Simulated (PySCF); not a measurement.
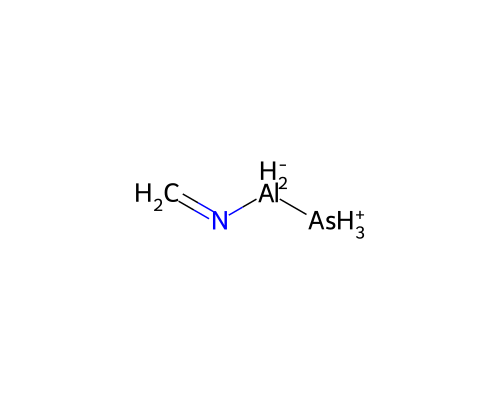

Simulated data, not a measurement (program: PySCF).

Skeletal drawing of a molecule.

Write the SMILES.

Answer. C=[N][AlH2-][AsH3+]

What is the molecular formula?

Answer. CH7AlAsN.

Run time: the PBE0-D3(BJ)/def2-SVP geometry optimisation behind this took 1.7 min (wall time) on one thread of Arm Neoverse V2. Shared host.
